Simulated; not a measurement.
# Electrostatic potential of six layers of 2H-WSTe

Six layers of 2H-WSTe between vacuum on both sides (PBE-D3(BJ), 18 × 18 k-points in the plane). The curve is the electrostatic potential energy of an electron, averaged over planes parallel to the surface; zero is the Fermi level.

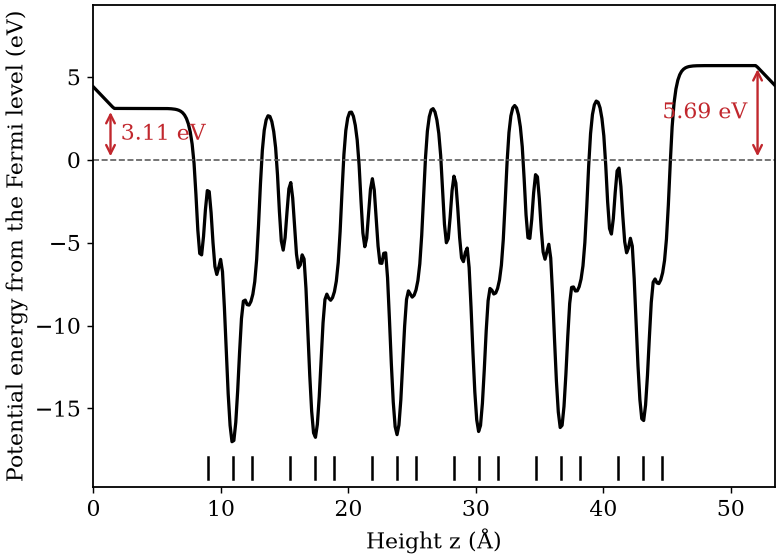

Away from the layers the potential is flat, and its height above the Fermi level is the work function: 5.69 eV on the upper face and 3.11 eV on the lower one. The difference of 2.58 eV is the step that the slab's dipole makes between its two sides. The kink at the cell's edge is the counter-step of the dipole correction. The ticks at the foot mark the 18 atomic layers, 35.6 Å from the first to the last. Near the atoms the curve depends on how their cores are smoothed; only its flat parts count here. The sheet is a model: the run doesn't tell whether it can be made.

Unless a measurement is named, the values are calculated.

The run (SCF, bands and DOS, PBE-D3(BJ), TeWS, 18 atoms, k-mesh 18×18×1, cutoff 420 eV) took 5.4 min on 4 threads of Arm Neoverse V1, shared host.
